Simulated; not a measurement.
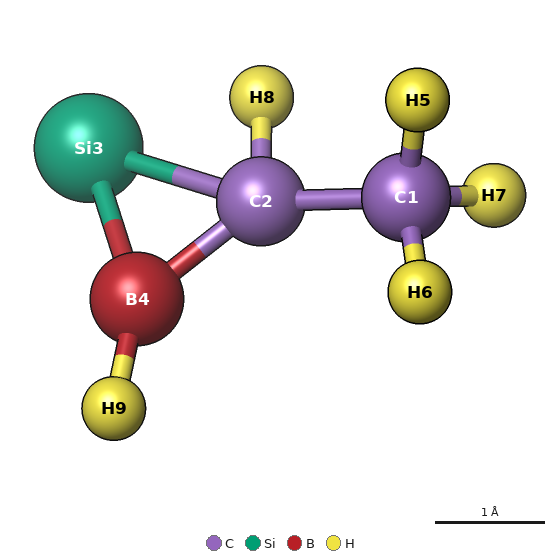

The view is orthographic, and the bar gives the scale. The computed structure is the end point of a PBE0-D4/def2-TZVP optimisation. No frequency run is at hand to confirm it as a minimum.

Write Cartesian coordinates in Å in the frame of the picture: x to the right, y up, z towards the viewer, origin at the mean of the atomic positions.

```xyz
9
C2H5BSi
C    1.08   0.17   0.45
C   -0.26   0.13  -0.22
Si  -1.85   0.62  -1.39
B   -1.40  -0.77  -0.21
H    1.19   1.07   1.07
H    1.21  -0.71   1.09
H    1.89   0.19  -0.29
H   -0.25   1.09  -0.87
H   -1.62  -1.78   0.37
```

The PBE0-D4/def2-TZVP run behind this (9 atoms in its input) took 19 s (wall time) on 2 threads of Arm Neoverse V2. The host was shared, and the program was a development build.
